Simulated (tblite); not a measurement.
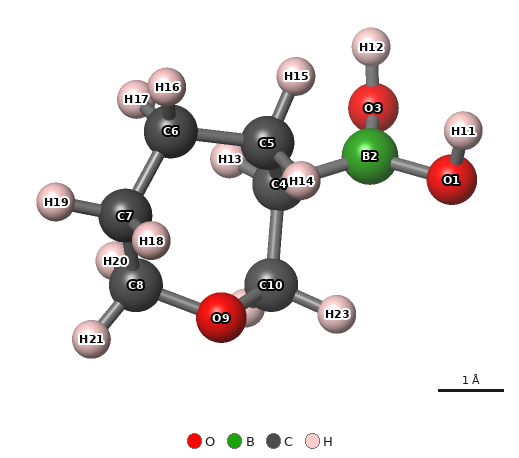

Figure 1. The input geometry (ball-and-stick view, seen at a tilt; atoms are numbered from 1 in the order of the input).

# Geometry relaxation of C6H13BO3 (part 1 of 2)

C6H13BO3, computed with GFN2-xTB geometry optimisation, gas phase (tblite 0.8.0).

Input
```
{"job": {"xc": "GFN2-xTB", "basis": "xTB", "kind": "relax"}, "charge": 0, "multiplicity": 1}
O      3.111500    -0.503200     0.905300
B      2.421200     0.021800    -0.291100
O      3.220200     0.598900    -1.362300
C      0.823200    -0.047300    -0.404500
C      0.158000     0.774300     0.736300
C     -1.244100     1.282600     0.325000
C     -2.315300     0.194200     0.315200
C     -1.923200    -1.007900    -0.535800
O     -0.923000    -1.755700     0.129000
C      0.348000    -1.537600    -0.429500
H      3.150300     0.270700     1.521900
H      3.271900     1.560800    -1.135000
H      0.569700     0.411900    -1.365000
H      0.110400     0.190400     1.671000
H      0.770600     1.688700     0.943100
H     -1.554200     2.065200     1.067000
H     -1.194800     1.776600    -0.666500
H     -2.513900    -0.151300     1.360600
H     -3.259400     0.630700    -0.070100
H     -1.650400    -0.692100    -1.567600
H     -2.825300    -1.659000    -0.636300
H      0.382700    -1.917600    -1.477600
H      1.060900    -2.168300     0.156500
```

The first line tells a small driver script what to run in tblite; the rest is the geometry in Å.

Machine: 1 CPU thread, shared host.

Run as:
```bash
OMP_NUM_THREADS=1 python <driver script> task.json out
```

The program's output
```
step      E/eV     max force
  0    -896.27629    2.835
  1    -896.59302    1.697
  2    -896.71522    0.973
  3    -896.73987    0.656
  4    -896.77545    0.386
  5    -896.79174    0.454
  6    -896.84225    0.671
  7    -896.87804    0.582
  8    -896.92679    0.616
  9    -896.98062    0.627
 10    -897.06103    0.992
 11    -897.12177    1.482
 12    -897.06583    2.466
 13    -897.29890    0.782
 14    -897.35293    0.639
 15    -897.43806    0.664
 16    -897.48241    0.565
 17    -897.56205    0.419
 18    -897.59806    0.440
 19    -897.63439    0.523
 20    -897.66330    0.815
 21    -897.68881    0.757
 22    -897.71509    0.344
 23    -897.73031    0.215
 24    -897.74119    0.242
 25    -897.75193    0.226
 26    -897.75680    0.169
 27    -897.75964    0.125
 28    -897.76222    0.123
 29    -897.76515    0.180
 30    -897.76849    0.228
 31    -897.77218    0.202
 32    -897.77578    0.161
 33    -897.77919    0.120
 34    -897.78275    0.147
 35    -897.78668    0.173
 36    -897.79086    0.143
 37    -897.79470    0.122
 38    -897.79763    0.089
 39    -897.79981    0.084
 40    -897.80181    0.083
 41    -897.80400    0.095
 42    -897.80626    0.107
 43    -897.80829    0.086
 44    -897.80997    0.087
 45    -897.81142    0.089
 46    -897.81274    0.080
 47    -897.81395    0.095
 48    -897.81506    0.085
 49    -897.81604    0.082
 50    -897.81683    0.060
 51    -897.81740    0.048
 52    -897.81784    0.044
 53    -897.81822    0.039
 54    -897.81822    0.039
 55    -897.81833    0.027
 56    -897.81855    0.029
 57    -897.81865    0.022
 58    -897.81879    0.026
 59    -897.81889    0.026
 60    -897.81899    0.019
 61    -897.81908    0.021
 62    -897.81918    0.022
 63    -897.81928    0.026
 64    -897.81940    0.025
 65    -897.81952    0.025
 66    -897.81963    0.023
 67    -897.81973    0.021
 68    -897.81983    0.023
 69    -897.81992    0.022
 70    -897.82002    0.021
 71    -897.82010    0.020
 72    -897.82018    0.020
 73    -897.82025    0.019
 74    -897.82030    0.015
 75    -897.82034    0.012
 76    -897.82037    0.012
 77    -897.82041    0.013
 78    -897.82045    0.015
 79    -897.82050    0.016
 80    -897.82056    0.015
 81    -897.82062    0.017
 82    -897.82069    0.019
 83    -897.82077    0.018
 84    -897.82085    0.015
 85    -897.82092    0.016
 86    -897.82097    0.020
 87    -897.82102    0.021
 88    -897.82108    0.018
 89    -897.82114    0.018
 90    -897.82121    0.019
 91    -897.82129    0.017
 92    -897.82136    0.019
 93    -897.82143    0.017
 94    -897.82149    0.015
 95    -897.82153    0.014
 96    -897.82157    0.012
 97    -897.82160    0.013
 98    -897.82165    0.013
 99    -897.82168    0.013
100    -897.82171    0.013
101    -897.82174    0.013
102    -897.82177    0.015
103    -897.82181    0.015
104    -897.82185    0.010
105    -897.82187    0.010
106    -897.82189    0.009
107    -897.82191    0.009
108    -897.82192    0.008
109    -897.82194    0.007
110    -897.82195    0.006
111    -897.82196    0.006
112    -897.82197    0.006
113    -897.82198    0.007
114    -897.82199    0.008
115    -897.82201    0.009
116    -897.82203    0.013
117    -897.82207    0.012
118    -897.82210    0.010
119    -897.82212    0.009
120    -897.82214    0.009
121    -897.82216    0.010
122    -897.82219    0.011
123    -897.82222    0.011
124    -897.82225    0.012
125    -897.82227    0.012
126    -897.82230    0.011
127    -897.82233    0.012
128    -897.82238    0.013
129    -897.82243    0.015
130    -897.82249    0.016
131    -897.82254    0.014
132    -897.82257    0.011
133    -897.82259    0.012
134    -897.82261    0.008
135    -897.82263    0.011
136    -897.82265    0.010
137    -897.82268    0.009
138    -897.82270    0.010
139    -897.82272    0.011
140    -897.82275    0.016
141    -897.82279    0.014
142    -897.82282    0.010
143    -897.82284    0.013
144    -897.82287    0.014
145    -897.82290    0.017
146    -897.82294    0.011
147    -897.82296    0.012
148    -897.82299    0.014
149    -897.82303    0.017
150    -897.82311    0.021
151    -897.82319    0.022
152    -897.82328    0.022
153    -897.82337    0.027
154    -897.82346    0.021
155    -897.82356    0.034
156    -897.82366    0.029
157    -897.82378    0.026
158    -897.82383    0.020
159    -897.82391    0.016
160    -897.82397    0.017
161    -897.82403    0.026
162    -897.82410    0.024
163    -897.82417    0.022
164    -897.82424    0.013
165    -897.82428    0.012
166    -897.82434    0.018
167    -897.82438    0.017
168    -897.82442    0.014
169    -897.82446    0.013
170    -897.82449    0.013
171    -897.82452    0.012
172    -897.82454    0.014
173    -897.82455    0.014
174    -897.82456    0.012
175    -897.82458    0.008
176    -897.82460    0.010
177    -897.82461    0.009
178    -897.82463    0.007
179    -897.82464    0.008
180    -897.82465    0.007
181    -897.82466    0.007
182    -897.82468    0.008
183    -897.82469    0.009
184    -897.82471    0.011
185    -897.82472    0.007
186    -897.82473    0.013
187    -897.82475    0.009
188    -897.82476    0.009
189    -897.82479    0.008
190    -897.82480    0.009
191    -897.82481    0.008
192    -897.82483    0.007
193    -897.82484    0.009
194    -897.82486    0.010
195    -897.82487    0.012
196    -897.82488    0.009
197    -897.82489    0.008
198    -897.82490    0.007
199    -897.82490    0.005
200    -897.82491    0.004
```

Trajectory as extended XYZ (Å, eV, eV/Å), 12 frames, from step=0 to step=200
```
23
Properties=species:S:1:pos:R:3:forces:R:3 step=0 energy=-896.27629
O     3.1115   -0.5032    0.9053   -1.1720   2.3130  -1.1460
B     2.4212    0.0218   -0.2911    1.9340  -0.3700   0.3970
O     3.2202    0.5989   -1.3623   -1.2520   0.7170   2.2140
C     0.8232   -0.0473   -0.4045    0.3220  -0.2290   0.0420
C     0.1580    0.7743    0.7363    0.0010   0.4720  -0.2130
C    -1.2441    1.2826    0.3250    0.0400   0.5320   0.5760
C    -2.3153    0.1942    0.3152   -0.5270   0.3630   0.3870
C    -1.9232   -1.0079   -0.5358   -0.8720  -0.2580  -0.0180
O    -0.9230   -1.7557    0.1290    0.2250   0.1640  -0.7810
C     0.3480   -1.5376   -0.4295    0.6120  -0.3390   0.2570
H     3.1503    0.2707    1.5219    0.1500  -1.3440  -0.6430
H     3.2719    1.5608   -1.1350    0.1980  -1.3070  -0.6480
H     0.5697    0.4119   -1.3650   -0.2790   0.0390   0.0920
H     0.1104    0.1904    1.6710   -0.0390   0.1310  -0.4970
H     0.7706    1.6887    0.9431   -0.2720  -0.6490  -0.1410
H    -1.5542    2.0652    1.0670    0.2080  -0.5120  -0.5650
H    -1.1948    1.7766   -0.6665    0.0590  -0.2980   0.4530
H    -2.5139   -0.1513    1.3606    0.2260   0.1660  -0.7770
H    -3.2594    0.6307   -0.0701    0.3970  -0.2210   0.1560
H    -1.6504   -0.6921   -1.5676    0.1260  -0.2140   0.5740
H    -2.8253   -1.6590   -0.6363    0.5040   0.1450   0.0960
H     0.3827   -1.9176   -1.4776   -0.0330   0.2590   0.3840
H     1.0609   -2.1683    0.1565   -0.5530   0.4390  -0.2000
23
Properties=species:S:1:pos:R:3:forces:R:3 step=18 energy=-897.59806
O     2.7779   -0.1751    0.9678    0.1490  -0.2130   0.0750
B     2.3221    0.2181   -0.2341    0.0460  -0.0200   0.0450
O     2.9069    0.9843   -1.1804   -0.0030  -0.1360  -0.0400
C     0.7712   -0.0849   -0.4466    0.1830   0.2520  -0.1240
C     0.1278    0.7488    0.6909   -0.0530  -0.1580  -0.0550
C    -1.2498    1.2770    0.3240   -0.0440   0.1160  -0.0430
C    -2.3265    0.2023    0.3193   -0.0030   0.0180   0.0180
C    -1.9688   -1.0116   -0.5455   -0.1070   0.0000   0.0810
O    -0.9510   -1.7988    0.0465   -0.0310  -0.0360  -0.2420
C     0.3596   -1.5731   -0.4246    0.0560   0.3450   0.0420
H     3.6217    0.0467    1.3477    0.3660   0.1650  -0.1790
H     3.8057    1.3034   -1.1313    0.1590  -0.0520   0.2570
H     0.5054    0.3594   -1.4066   -0.3260  -0.0190  -0.0400
H     0.0830    0.1226    1.5789   -0.1120  -0.0940   0.0630
H     0.7726    1.5999    0.9544   -0.1150  -0.1430  -0.2490
H    -1.5272    2.0539    1.0317   -0.1240   0.1190   0.1890
H    -1.2001    1.7514   -0.6542    0.0360   0.0250  -0.1930
H    -2.4804   -0.1395    1.3448   -0.0140  -0.1020  -0.0430
H    -3.2685    0.6236   -0.0419    0.0300  -0.0010   0.0000
H    -1.7415   -0.7044   -1.5782    0.2210  -0.0510   0.2140
H    -2.8577   -1.6469   -0.5961   -0.0290  -0.1990   0.0290
H     0.4866   -2.0154   -1.4320   -0.0580   0.1930   0.1140
H     1.0262   -2.1146    0.2549   -0.2260  -0.0080   0.0800
23
Properties=species:S:1:pos:R:3:forces:R:3 step=36 energy=-897.79086
O     2.9586   -0.2368    0.9006   -0.0470  -0.0330  -0.0190
B     2.3633    0.2203   -0.2260   -0.0500  -0.0300   0.0100
O     3.0253    0.9560   -1.1551   -0.1220  -0.0470   0.0570
C     0.7774   -0.0133   -0.4074   -0.0080  -0.0340  -0.0180
C     0.0626    0.7809    0.7062    0.0550  -0.0360   0.0370
C    -1.3285    1.2779    0.3130    0.0820   0.0550  -0.0080
C    -2.3855    0.1793    0.3085    0.0360   0.0470   0.0390
C    -1.9942   -1.0247   -0.5518    0.0000   0.0270   0.0030
O    -0.9595   -1.7773    0.0446    0.0470   0.0640  -0.0190
C     0.3574   -1.5008   -0.3835    0.0470  -0.0170  -0.0080
H     3.8787   -0.0056    1.0373    0.0170  -0.0420  -0.0050
H     3.9436    1.1623   -0.9694   -0.0070  -0.0240  -0.0490
H     0.4776    0.4095   -1.3705   -0.0210   0.0390   0.0090
H    -0.0055    0.1521    1.5924   -0.0260  -0.0730   0.0380
H     0.6828    1.6384    0.9765   -0.0510   0.0780  -0.0630
H    -1.6288    2.0532    1.0216   -0.0620   0.0090  -0.0020
H    -1.2804    1.7361   -0.6757    0.0310   0.0490  -0.0640
H    -2.5294   -0.1729    1.3304   -0.0420  -0.0660   0.0190
H    -3.3336    0.5863   -0.0512    0.0150  -0.0230  -0.0090
H    -1.7248   -0.7044   -1.5655    0.0410  -0.0130   0.0100
H    -2.8572   -1.6970   -0.6251    0.0330  -0.0490   0.0070
H     0.5138   -1.9390   -1.3830    0.0230   0.0870  -0.0260
H     0.9816   -2.0536    0.3221    0.0070   0.0350   0.0600
23
Properties=species:S:1:pos:R:3:forces:R:3 step=54 energy=-897.81822
O     2.9852   -0.3410    0.8517   -0.0320  -0.0170  -0.0120
B     2.3558    0.2203   -0.2057    0.0080   0.0260  -0.0030
O     2.9945    0.9488   -1.1515   -0.0050  -0.0120  -0.0150
C     0.7657    0.0488   -0.3534    0.0030  -0.0160  -0.0050
C     0.0267    0.8291    0.7516    0.0100  -0.0090  -0.0170
C    -1.3657    1.2892    0.3143    0.0180   0.0070   0.0070
C    -2.3941    0.1620    0.2916    0.0040   0.0140   0.0060
C    -1.9623   -1.0347   -0.5600    0.0070   0.0000  -0.0050
O    -0.9227   -1.7651    0.0522    0.0120   0.0000  -0.0010
C     0.3894   -1.4471   -0.3486    0.0080  -0.0070   0.0180
H     3.9304   -0.2035    0.9304    0.0060  -0.0030   0.0020
H     3.9424    1.0600   -1.0624    0.0220   0.0170   0.0040
H     0.4699    0.4800   -1.3147   -0.0200   0.0020   0.0110
H    -0.0454    0.2038    1.6425   -0.0060   0.0060  -0.0220
H     0.6156    1.7122    1.0118   -0.0120  -0.0070  -0.0150
H    -1.7162    2.0650    1.0000   -0.0110  -0.0120   0.0040
H    -1.2962    1.7370   -0.6807    0.0050   0.0140   0.0130
H    -2.5560   -0.1978    1.3092   -0.0060  -0.0180   0.0000
H    -3.3437    0.5426   -0.0908   -0.0060   0.0040  -0.0050
H    -1.6783   -0.7126   -1.5688    0.0140   0.0070  -0.0070
H    -2.8043   -1.7316   -0.6469    0.0010  -0.0040   0.0040
H     0.5859   -1.8607   -1.3528   -0.0130   0.0190   0.0310
H     1.0185   -1.9773    0.3703   -0.0100  -0.0110   0.0080
```

Time and hardware: the GFN2-xTB geometry optimisation behind this (23 atoms in its input) needed 1.3 s of wall time on one thread of Intel Xeon Platinum 8581C. The machine was shared, so the time is rough.
